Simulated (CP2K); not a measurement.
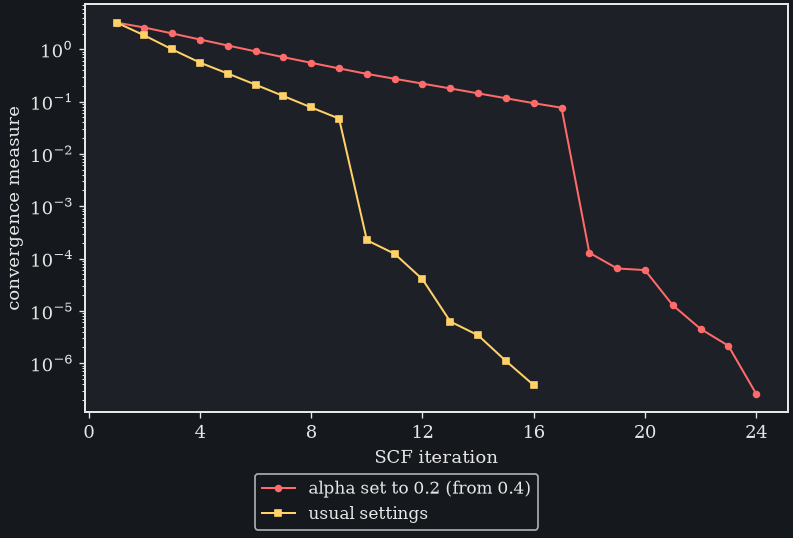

Two SCF runs that differ in one setting.
The run: BBrFH (SMILES FBBr), by CP2K 2026.2, RKS X3LYP, TZV2P-MOLOPT-PBE0-GTH.

**Which runs converged, and in how many iterations?**

“usual settings” converged in 16 iterations. “alpha set to 0.2 (from 0.4)” converged in 24 iterations. CP2K mixes the density linearly, with weight alpha, until the error falls below EPS_DIIS, and only then turns to DIIS. That happens at step 9 with the usual settings and at step 17 in the changed run. Both end at the same energy within 1 meV.

Run times: of two timed runs behind this (inputs of 4 atoms), the shorter needed 21 s of wall time and the longer 30 s, on one thread of Arm Neoverse V1. The hosts were shared, so the times are rough.
